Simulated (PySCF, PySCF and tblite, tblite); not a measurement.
# C3H2Cl3F: telling isomers apart by computed NMR, part 3 of 4

PySCF and tblite. Atoms count from 0. Earlier steps stand in the parts before.

## (19) Boltzmann average, isomer D: properties at KT3/pcSseg-1 in chloroform

The job: settings as JSON, then the geometry in Å.

```
{"job": {"study": "conf", "smiles": "F/C=C/C(Cl)(Cl)Cl", "search": {"seed": 8120, "n_embed": 60, "ff_keep": 14, "window": 2.5, "nmax": 4, "temps": [250, 298.15, 350], "t_ref": 298.15, "order": 0.002}, "level": {"nmr": {"xc": "KT3", "basis": "pcSseg-1", "solvent": "chloroform"}, "sp": {"xc": "B3LYP", "basis": "def2-SVP", "solvent": "chloroform"}}, "kind": "conf"}, "charge": 0, "multiplicity": 1}
F      2.617113     0.058958    -0.143130
C      1.343909     0.440932    -0.169674
C      0.372327    -0.422381     0.077900
C     -1.073481    -0.101790     0.073149
Cl    -1.418214     1.592719    -0.300163
Cl    -1.766521    -0.475060     1.679812
Cl    -1.900984    -1.123534    -1.140594
H      1.230813     1.488461    -0.407741
H      0.608598    -1.452311     0.305261
```

The program printed:

```text
conformer  sym    E(xTB)   E(DFT)   G(298.15 K)  weight  dipole/D
    1     Cs      0.000    0.000    0.000   1.0000    0.913

mean shielding (ppm) by class
class atoms           250 K   298.15 K      350 K
  0 F  0             284.05     284.05     284.05
  1 C  1              30.71      30.71      30.71
  2 C  2             65.264     65.264     65.264
  3 C  3             67.041     67.041     67.041
  4 Cl 4,5,6        436.986    436.986    436.986
  5 H  7              24.07      24.07      24.07
  6 H  8             25.389     25.389     25.389
```

The search (ETKDG and KDG, MMFF94s, GFN2-xTB) embedded 60 structures, kept 1 distinct ones after the force field and 1 after xTB; 1 was carried on (window 2.5 kcal/mol at the search's own energies). Energies: B3LYP/def2-SVP in chloroform with D3(BJ).

The conformers at 298 K:

```csv
no.,group,mirror pair,ΔE xTB,ΔE DFT,ΔG,weight (%),μ (D),"A, B, C (GHz)"
1,Cs,no,0.00,0.00,0.00,100.0,0.91,"1.74, 0.94, 0.93"
```

Energies in kcal/mol. ΔG holds xTB vibrations and rotation, symmetry numbers and mirror pairs.

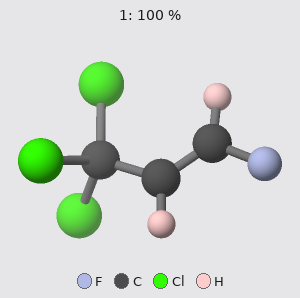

The one conformer.

Shifts against references run at the same level (1H TMS 31.75, 13C TMS 185.3 ppm of shielding), by class of atoms, at 298 K:

```csv
atoms,environment,average
C1,alkene CH,154.6
C2,alkene CH,120.0
C3,allylic fully substituted sp3 carbon bonded to 3 Cl,118.3
H7,hydrogen on an alkene CH,7.68
H8,hydrogen on an alkene CH,6.36
F0,vinylic fluorine,284.1 (σ)
"Cl4, Cl5, Cl6",chlorine bonded to C,437 (σ)
```

Effective distances for nuclear Overhauser effects, ⟨r⁻⁶⟩^(−1/6) over all pairs of two classes (Å): H7···H8 3.09.

## (20) GFN2-xTB relaxation, isomer E, conformer 1

The job: settings as JSON, then the geometry in Å.

```
{"job": {"xc": "GFN2-xTB", "basis": "xTB", "kind": "relax"}, "charge": 0, "multiplicity": 1}
C      1.487600    -0.191500     0.069500
C      0.262300     0.002200    -0.488100
F      0.271300     0.083000    -1.831600
C     -1.075400     0.126300     0.211000
Cl    -1.799500     1.705700    -0.179500
Cl    -0.984100    -0.009900     1.999400
Cl    -2.156300    -1.177300    -0.378900
H      1.649500    -0.273900     1.142300
H      2.358300    -0.258600    -0.569300
```

The program printed:

```text
step      E/eV     max force
  0    -701.50942    2.625
  1    -701.56178    1.825
  2    -701.59630    0.605
  3    -701.61464    0.389
  4    -701.62696    0.351
  5    -701.63350    0.214
  6    -701.63773    0.222
  7    -701.64034    0.183
  8    -701.64217    0.150
  9    -701.64331    0.106
 10    -701.64391    0.065
 11    -701.64421    0.050
 12    -701.64444    0.055
 13    -701.64467    0.052
 14    -701.64492    0.057
 15    -701.64518    0.052
 16    -701.64537    0.042
 17    -701.64548    0.023
 18    -701.64548    0.023
 19    -701.64550    0.018
 20    -701.64555    0.016
 21    -701.64557    0.014
 22    -701.64560    0.013
 23    -701.64561    0.011
 24    -701.64562    0.013
 25    -701.64563    0.012
 26    -701.64564    0.009
 27    -701.64564    0.007
 28    -701.64564    0.006
 29    -701.64565    0.004
 30    -701.64565    0.003
```

The energy fell by 0.136 eV, and the atoms moved 0.06 Å (root mean square).

## (21) Shieldings, isomer E, conformer 1: KT3/pcSseg-1 in chloroform

The job: settings as JSON, then the geometry in Å.

```
{"job": {"xc": "KT3", "basis": "pcSseg-1", "solvent": "chloroform", "kind": "nmr", "pop": false}, "charge": 0, "multiplicity": 1}
C      1.470099    -0.186967     0.083128
C      0.288655    -0.004717    -0.473791
F      0.174676     0.095359    -1.809753
C     -1.045543     0.117351     0.200369
Cl    -1.770477     1.702383    -0.198889
Cl    -0.906282    -0.016970     1.952768
Cl    -2.130692    -1.174869    -0.390880
H      1.585298    -0.269428     1.145821
H      2.347829    -0.256148    -0.533952
```

The program printed:

```text
coarse grid: 10456 points
cycle   1  E = -1607.9405284050  dE =  9.403e-01  |g| = 8.393e-01  |ddm| = 3.076e+00
cycle   2  E = -1607.4003917925  dE =  5.401e-01  |g| = 1.811e+00  |ddm| = 2.219e+00
cycle   3  E = -1608.0647936898  dE = -6.644e-01  |g| = 2.176e-01  |ddm| = 1.732e+00
cycle   4  E = -1608.0745834148  dE = -9.790e-03  |g| = 9.079e-02  |ddm| = 3.172e-01
cycle   5  E = -1608.0762141484  dE = -1.631e-03  |g| = 3.880e-02  |ddm| = 1.105e-01
cycle   6  E = -1608.0764732119  dE = -2.591e-04  |g| = 8.697e-03  |ddm| = 3.537e-02
cycle   7  E = -1608.0764923748  dE = -1.916e-05  |g| = 2.484e-03  |ddm| = 1.020e-02
cycle   8  E = -1608.0764938965  dE = -1.522e-06  |g| = 6.191e-04  |ddm| = 2.243e-03
final grid: 91216 points
cycle   9  E = -1608.1365675535  dE = -1.899e-04  |g| = 3.824e-02  |ddm| = 6.967e-02
cycle  10  E = -1608.1361298578  dE =  4.377e-04  |g| = 5.917e-02  |ddm| = 7.304e-02
cycle  11  E = -1608.1367251459  dE = -5.953e-04  |g| = 1.217e-02  |ddm| = 5.574e-02
cycle  12  E = -1608.1367542403  dE = -2.909e-05  |g| = 2.912e-03  |ddm| = 1.350e-02
cycle  13  E = -1608.1367561381  dE = -1.898e-06  |g| = 9.548e-04  |ddm| = 3.491e-03
cycle  14  E = -1608.1367563543  dE = -2.162e-07  |g| = 1.853e-04  |ddm| = 9.174e-04
cycle  15  E = -1608.1367563628  dE = -8.504e-09  |g| = 4.121e-05  |ddm| = 1.842e-04
cycle  16  E = -1608.1367563632  dE = -3.529e-10  |g| = 1.155e-05  |ddm| = 3.977e-05
converged SCF energy = -1608.1367563632

GIAO shielding tensors (ppm)
atom      isotropic    diamagn.    paramagn.     s11        s22        s33       span
  0 C       91.842     254.999    -163.157     16.060     92.304    167.163    151.103
  1 C       24.106     249.407    -225.301    -66.504     68.087     70.735    137.239
  2 F      263.818     473.699    -209.881    175.034    285.346    331.074    156.039
  3 C       68.751     242.220    -173.470     48.632     73.398     84.222     35.590
  4 Cl     440.315    1146.490    -706.175     84.657    299.559    936.729    852.072
  5 Cl     486.714    1147.461    -660.747    166.102    361.994    932.046    765.944
  6 Cl     440.774    1146.491    -705.717     85.115    300.437    936.770    851.656
  7 H       26.103      29.918      -3.815     22.792     24.286     31.230      8.439
  8 H       26.479      27.931      -1.452     24.386     24.731     30.321      5.935
```

Wall time 8.8 s (1 thread of Arm Neoverse V2, shared host).

This run: HOMO -7.01 eV, LUMO -2.14 eV; dipole 2.26 D.

## (22) Single-point energy, isomer E, conformer 1: B3LYP/def2-SVP in chloroform

Changed since step 21:

```diff
@@ -1,2 +1,2 @@
-{"job": {"xc": "KT3", "basis": "pcSseg-1", "solvent": "chloroform", "kind": "nmr", "pop": false}, "charge": 0, "multiplicity": 1}
+{"job": {"xc": "B3LYP", "basis": "def2-SVP", "solvent": "chloroform", "kind": "sp"}, "charge": 0, "multiplicity": 1}
 C      1.470099    -0.186967     0.083128
```

The program printed:

```text
coarse grid: 10456 points
cycle   1  E = -1595.0447883534  dE =  9.632e-01  |g| = 7.850e-01  |ddm| = 3.474e+00
cycle   2  E = -1594.6475747286  dE =  3.972e-01  |g| = 1.568e+00  |ddm| = 2.091e+00
cycle   3  E = -1595.1827325613  dE = -5.352e-01  |g| = 9.424e-02  |ddm| = 1.459e+00
cycle   4  E = -1595.1838736307  dE = -1.141e-03  |g| = 5.835e-02  |ddm| = 1.534e-01
cycle   5  E = -1595.1845497416  dE = -6.761e-04  |g| = 1.392e-02  |ddm| = 6.261e-02
cycle   6  E = -1595.1845854865  dE = -3.574e-05  |g| = 2.889e-03  |ddm| = 1.402e-02
cycle   7  E = -1595.1845874813  dE = -1.995e-06  |g| = 7.703e-04  |ddm| = 3.554e-03
final grid: 91216 points
cycle   8  E = -1595.3562141030  dE = -1.731e-05  |g| = 5.480e-03  |ddm| = 2.449e-02
cycle   9  E = -1595.3562050277  dE =  9.075e-06  |g| = 8.506e-03  |ddm| = 1.263e-02
cycle  10  E = -1595.3562207436  dE = -1.572e-05  |g| = 7.716e-04  |ddm| = 8.032e-03
cycle  11  E = -1595.3562208704  dE = -1.268e-07  |g| = 1.885e-04  |ddm| = 9.669e-04
cycle  12  E = -1595.3562208778  dE = -7.381e-09  |g| = 9.247e-05  |ddm| = 2.599e-04
cycle  13  E = -1595.3562208797  dE = -1.970e-09  |g| = 1.522e-05  |ddm| = 9.896e-05
cycle  14  E = -1595.3562208798  dE = -5.321e-11  |g| = 4.041e-06  |ddm| = 1.991e-05
converged SCF energy = -1595.3562208798
```

It took 4.5 s on 1 thread of Arm Neoverse V2, shared host.

Key values: HOMO -7.78 eV, LUMO -1.03 eV; dipole 2.03 D.

## (23) Averages, isomer E: properties at KT3/pcSseg-1 in chloroform

The job: settings as JSON, then the geometry in Å.

```
{"job": {"study": "conf", "smiles": "C=C(F)C(Cl)(Cl)Cl", "search": {"seed": 8120, "n_embed": 60, "ff_keep": 14, "window": 2.5, "nmax": 4, "temps": [250, 298.15, 350], "t_ref": 298.15, "order": 0.002}, "level": {"nmr": {"xc": "KT3", "basis": "pcSseg-1", "solvent": "chloroform"}, "sp": {"xc": "B3LYP", "basis": "def2-SVP", "solvent": "chloroform"}}, "kind": "conf"}, "charge": 0, "multiplicity": 1}
C      1.470099    -0.186967     0.083128
C      0.288655    -0.004717    -0.473791
F      0.174676     0.095359    -1.809753
C     -1.045543     0.117351     0.200369
Cl    -1.770477     1.702383    -0.198889
Cl    -0.906282    -0.016970     1.952768
Cl    -2.130692    -1.174869    -0.390880
H      1.585298    -0.269428     1.145821
H      2.347829    -0.256148    -0.533952
```

The program printed:

```text
conformer  sym    E(xTB)   E(DFT)   G(298.15 K)  weight  dipole/D
    1     Cs      0.000    0.000    0.000   1.0000    2.025

mean shielding (ppm) by class
class atoms           250 K   298.15 K      350 K
  0 C  0             91.843     91.843     91.843
  1 C  1             24.106     24.106     24.106
  2 F  2            263.818    263.818    263.818
  3 C  3             68.751     68.751     68.751
  4 Cl 4,5,6        455.934    455.934    455.934
  5 H  7             26.103     26.103     26.103
  6 H  8             26.479     26.479     26.479
```

The search (ETKDG and KDG, MMFF94s, GFN2-xTB) embedded 60 structures, kept 1 distinct ones after the force field and 1 after xTB; 1 was carried on (window 2.5 kcal/mol at the search's own energies). Energies: B3LYP/def2-SVP in chloroform with D3(BJ).

The conformers at 298 K:

```csv
no.,group,mirror pair,ΔE xTB,ΔE DFT,ΔG,weight (%),μ (D),"A, B, C (GHz)"
1,Cs,no,0.00,0.00,0.00,100.0,2.02,"1.51, 1.37, 1.23"
```

Energies in kcal/mol. ΔG holds xTB vibrations and rotation, symmetry numbers and mirror pairs.

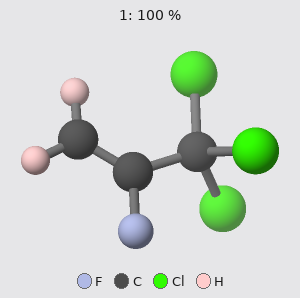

The one conformer.

Shifts against references run at the same level (1H TMS 31.75, 13C TMS 185.3 ppm of shielding), by class of atoms, at 298 K:

```csv
atoms,environment,average
C1,fully substituted alkene carbon,161.2
C3,allylic fully substituted sp3 carbon bonded to 3 Cl,116.6
C0,terminal =CH2 carbon,93.5
H7,hydrogen on a terminal =CH2 carbon,5.64
H8,hydrogen on a terminal =CH2 carbon,5.27
F2,vinylic fluorine,263.8 (σ)
"Cl4, Cl5, Cl6",chlorine bonded to C,456 (σ)
```

Effective distances for nuclear Overhauser effects, ⟨r⁻⁶⟩^(−1/6) over all pairs of two classes (Å): H7···H8 1.84.

## (24) Shieldings, isomer C, conformer 1: BP86/pcSseg-1 in chloroform

The job: settings as JSON, then the geometry in Å.

```
{"job": {"xc": "BP86", "basis": "pcSseg-1", "solvent": "chloroform", "kind": "nmr", "pop": false}, "charge": 0, "multiplicity": 1}
F      0.619724     1.769698    -0.058540
C      0.317866     0.459059    -0.023435
C      1.263332    -0.476152    -0.048955
Cl     2.930508    -0.135071    -0.126799
C     -1.151210     0.200672     0.043915
Cl    -1.566182    -0.697727     1.527422
Cl    -1.692334    -0.735665    -1.374327
H      0.997197    -1.520873    -0.019934
H     -1.705339     1.142053     0.055475
```

The program printed:

```text
coarse grid: 10456 points
cycle   1  E = -1595.8870406488  dE =  8.495e-01  |g| = 5.036e-01  |ddm| = 3.009e+00
cycle   2  E = -1595.7437940888  dE =  1.432e-01  |g| = 9.965e-01  |ddm| = 1.319e+00
cycle   3  E = -1595.9326187001  dE = -1.888e-01  |g| = 1.290e-01  |ddm| = 8.936e-01
cycle   4  E = -1595.9357642802  dE = -3.146e-03  |g| = 6.931e-02  |ddm| = 1.812e-01
cycle   5  E = -1595.9368120417  dE = -1.048e-03  |g| = 2.638e-02  |ddm| = 8.601e-02
cycle   6  E = -1595.9369580235  dE = -1.460e-04  |g| = 4.724e-03  |ddm| = 2.468e-02
cycle   7  E = -1595.9369627332  dE = -4.710e-06  |g| = 1.703e-03  |ddm| = 6.387e-03
final grid: 91216 points
cycle   8  E = -1595.9905374874  dE = -3.825e-05  |g| = 6.709e-03  |ddm| = 2.658e-02
cycle   9  E = -1595.9905300412  dE =  7.446e-06  |g| = 7.228e-03  |ddm| = 1.169e-02
cycle  10  E = -1595.9905416384  dE = -1.160e-05  |g| = 2.909e-03  |ddm| = 9.535e-03
cycle  11  E = -1595.9905434498  dE = -1.811e-06  |g| = 7.388e-04  |ddm| = 3.213e-03
cycle  12  E = -1595.9905435222  dE = -7.236e-08  |g| = 1.623e-04  |ddm| = 7.258e-04
cycle  13  E = -1595.9905435271  dE = -4.915e-09  |g| = 5.812e-05  |ddm| = 2.163e-04
cycle  14  E = -1595.9905435280  dE = -8.408e-10  |g| = 1.295e-05  |ddm| = 5.684e-05
converged SCF energy = -1595.9905435280

GIAO shielding tensors (ppm)
atom      isotropic    diamagn.    paramagn.     s11        s22        s33       span
  0 F      246.547     471.483    -224.937    180.683    221.984    336.972    156.289
  1 C        6.875     247.627    -240.753    -89.945     45.358     65.211    155.156
  2 C       62.026     253.492    -191.466    -14.800     72.373    128.506    143.306
  3 Cl     756.467    1144.836    -388.369    544.922    853.776    870.703    325.781
  4 C       97.182     246.355    -149.173     62.055    113.819    115.673     53.618
  5 Cl     555.833    1145.601    -589.768    233.509    467.644    966.346    732.837
  6 Cl     555.215    1145.590    -590.376    233.275    466.145    966.224    732.949
  7 H       25.043      28.822      -3.779     20.555     23.081     31.492     10.937
  8 H       24.967      27.108      -2.141     21.237     24.169     29.495      8.258
```

Run time: 8.6 s. Hardware: 1 thread of Arm Neoverse V2, shared host.

This run: HOMO -6.43 eV, LUMO -2.27 eV; dipole 0.54 D.

## (25) Single-point energy, isomer C, conformer 1: PBE0/def2-SVP in chloroform

Changed since step 24:

```diff
@@ -1,2 +1,2 @@
-{"job": {"xc": "BP86", "basis": "pcSseg-1", "solvent": "chloroform", "kind": "nmr", "pop": false}, "charge": 0, "multiplicity": 1}
+{"job": {"xc": "PBE0", "basis": "def2-SVP", "solvent": "chloroform", "kind": "sp"}, "charge": 0, "multiplicity": 1}
 F      0.619724     1.769698    -0.058540
```

The program printed:

```text
coarse grid: 10456 points
cycle   1  E = -1594.4038152884  dE =  9.419e-01  |g| = 5.834e-01  |ddm| = 3.460e+00
cycle   2  E = -1594.2919312884  dE =  1.119e-01  |g| = 9.378e-01  |ddm| = 1.598e+00
cycle   3  E = -1594.4786868548  dE = -1.868e-01  |g| = 5.088e-02  |ddm| = 1.014e+00
cycle   4  E = -1594.4790852990  dE = -3.984e-04  |g| = 3.121e-02  |ddm| = 8.433e-02
cycle   5  E = -1594.4793000076  dE = -2.147e-04  |g| = 1.107e-02  |ddm| = 3.995e-02
cycle   6  E = -1594.4793285266  dE = -2.852e-05  |g| = 1.129e-03  |ddm| = 1.213e-02
cycle   7  E = -1594.4793288001  dE = -2.736e-07  |g| = 3.514e-04  |ddm| = 1.679e-03
final grid: 91216 points
cycle   8  E = -1594.6452746337  dE = -1.887e-05  |g| = 5.385e-03  |ddm| = 2.054e-02
cycle   9  E = -1594.6452688744  dE =  5.759e-06  |g| = 7.645e-03  |ddm| = 1.252e-02
cycle  10  E = -1594.6452814296  dE = -1.256e-05  |g| = 7.289e-04  |ddm| = 7.956e-03
cycle  11  E = -1594.6452815357  dE = -1.061e-07  |g| = 1.118e-04  |ddm| = 1.012e-03
cycle  12  E = -1594.6452815380  dE = -2.280e-09  |g| = 5.938e-05  |ddm| = 1.726e-04
cycle  13  E = -1594.6452815388  dE = -7.881e-10  |g| = 1.963e-05  |ddm| = 7.064e-05
converged SCF energy = -1594.6452815388
```

Wall time 4 s (1 thread of Arm Neoverse V2, shared host).

In short: HOMO -7.36 eV, LUMO -1.01 eV; dipole 0.70 D.

## (26) Boltzmann average, isomer C: properties at BP86/pcSseg-1 in chloroform

The job: settings as JSON, then the geometry in Å.

```
{"job": {"study": "conf", "smiles": "F/C(=C\\Cl)C(Cl)Cl", "search": {"seed": 8120, "n_embed": 60, "ff_keep": 14, "window": 2.5, "nmax": 4, "temps": [250, 298.15, 350], "t_ref": 298.15, "order": 0.002}, "level": {"nmr": {"xc": "BP86", "basis": "pcSseg-1", "solvent": "chloroform"}, "sp": {"xc": "PBE0", "basis": "def2-SVP", "solvent": "chloroform"}, "change": "BP86/pcSseg-1; solvent chloroform; energies PBE0/def2-SVP"}, "kind": "conf"}, "charge": 0, "multiplicity": 1}
F      0.619724     1.769698    -0.058540
C      0.317866     0.459059    -0.023435
C      1.263332    -0.476152    -0.048955
Cl     2.930508    -0.135071    -0.126799
C     -1.151210     0.200672     0.043915
Cl    -1.566182    -0.697727     1.527422
Cl    -1.692334    -0.735665    -1.374327
H      0.997197    -1.520873    -0.019934
H     -1.705339     1.142053     0.055475
```

The program printed:

```text
conformer  sym    E(xTB)   E(DFT)   G(298.15 K)  weight  dipole/D
    1     Cs      0.000    0.000    0.000   1.0000    0.705

mean shielding (ppm) by class
class atoms           250 K   298.15 K      350 K
  0 F  0            246.547    246.547    246.547
  1 C  1              6.875      6.875      6.875
  2 C  2             62.026     62.026     62.026
  3 Cl 3            756.467    756.467    756.467
  4 C  4             97.182     97.182     97.182
  5 Cl 5,6          555.524    555.524    555.524
  6 H  7             25.043     25.043     25.043
  7 H  8             24.967     24.967     24.967
```

Against the first level, at 298 K (shieldings, ppm; largest changes first):

```csv
atoms,KT3/pcSseg-1 in chloroform,BP86/pcSseg-1 in chloroform,change
"Cl5, Cl6",585,556,-29
Cl3,776,756,-19
C1,20.0,6.9,-13.2
C2,72.7,62.0,-10.6
F0,253.3,246.5,-6.8
C4,103.6,97.2,-6.4
H7,25.21,25.04,-0.17
H8,25.04,24.97,-0.07
```

Weights: from B3LYP/def2-SVP in chloroform energies 1: 100 %; from PBE0/def2-SVP in chloroform energies 1: 100 % (with a dispersion term where the level has one and the same thermal terms, so they don't follow from the SCF energies alone).

## (27) Shieldings, isomer C, conformer 1: BP86/pcSseg-1 in chloroform

Changed since step 25:

```diff
@@ -1,2 +1,2 @@
-{"job": {"xc": "PBE0", "basis": "def2-SVP", "solvent": "chloroform", "kind": "sp"}, "charge": 0, "multiplicity": 1}
+{"job": {"xc": "BP86", "basis": "pcSseg-1", "solvent": "chloroform", "gauge": [0, 0, 0], "kind": "nmr", "pop": false}, "charge": 0, "multiplicity": 1}
 F      0.619724     1.769698    -0.058540
```

The program printed:

```text
coarse grid: 10456 points
cycle   1  E = -1595.8870406488  dE =  8.495e-01  |g| = 5.036e-01  |ddm| = 3.009e+00
cycle   2  E = -1595.7437940888  dE =  1.432e-01  |g| = 9.965e-01  |ddm| = 1.319e+00
cycle   3  E = -1595.9326187001  dE = -1.888e-01  |g| = 1.290e-01  |ddm| = 8.936e-01
cycle   4  E = -1595.9357642802  dE = -3.146e-03  |g| = 6.931e-02  |ddm| = 1.812e-01
cycle   5  E = -1595.9368120417  dE = -1.048e-03  |g| = 2.638e-02  |ddm| = 8.601e-02
cycle   6  E = -1595.9369580235  dE = -1.460e-04  |g| = 4.724e-03  |ddm| = 2.468e-02
cycle   7  E = -1595.9369627332  dE = -4.710e-06  |g| = 1.703e-03  |ddm| = 6.387e-03
final grid: 91216 points
cycle   8  E = -1595.9905374874  dE = -3.825e-05  |g| = 6.709e-03  |ddm| = 2.658e-02
cycle   9  E = -1595.9905300412  dE =  7.446e-06  |g| = 7.228e-03  |ddm| = 1.169e-02
cycle  10  E = -1595.9905416384  dE = -1.160e-05  |g| = 2.909e-03  |ddm| = 9.535e-03
cycle  11  E = -1595.9905434498  dE = -1.811e-06  |g| = 7.388e-04  |ddm| = 3.213e-03
cycle  12  E = -1595.9905435222  dE = -7.236e-08  |g| = 1.623e-04  |ddm| = 7.258e-04
cycle  13  E = -1595.9905435271  dE = -4.915e-09  |g| = 5.812e-05  |ddm| = 2.163e-04
cycle  14  E = -1595.9905435280  dE = -8.408e-10  |g| = 1.295e-05  |ddm| = 5.684e-05
converged SCF energy = -1595.9905435280

GIAO shielding tensors (ppm)
atom      isotropic    diamagn.    paramagn.     s11        s22        s33       span
  0 F      286.431     568.210    -281.779    199.480    273.635    386.180    186.700
  1 C      129.552     585.421    -455.870     -0.525    171.108    218.072    218.597
  2 C      190.724     531.361    -340.637     44.294    225.025    302.854    258.560
  3 Cl     821.414    1160.906    -339.492    675.370    858.450    930.421    255.051
  4 C      228.840     550.329    -321.489    199.883    220.455    266.184     66.301
  5 Cl     641.516    1209.567    -568.051    355.691    561.273   1007.584    651.893
  6 Cl     641.083    1209.241    -568.158    355.397    560.383   1007.470    652.073
  7 H       97.589     164.523     -66.934     34.643    110.695    147.428    112.785
  8 H       80.848     107.814     -26.966     51.532     65.128    125.883     74.351
```

Wall time 4.8 s (1 thread of Arm Neoverse V2, shared host).

This run: HOMO -6.43 eV, LUMO -2.27 eV; dipole 0.54 D.

The input is unsound on purpose (common gauge origin in a small basis), so these values are not to be used.

[end of part 3 of 4]
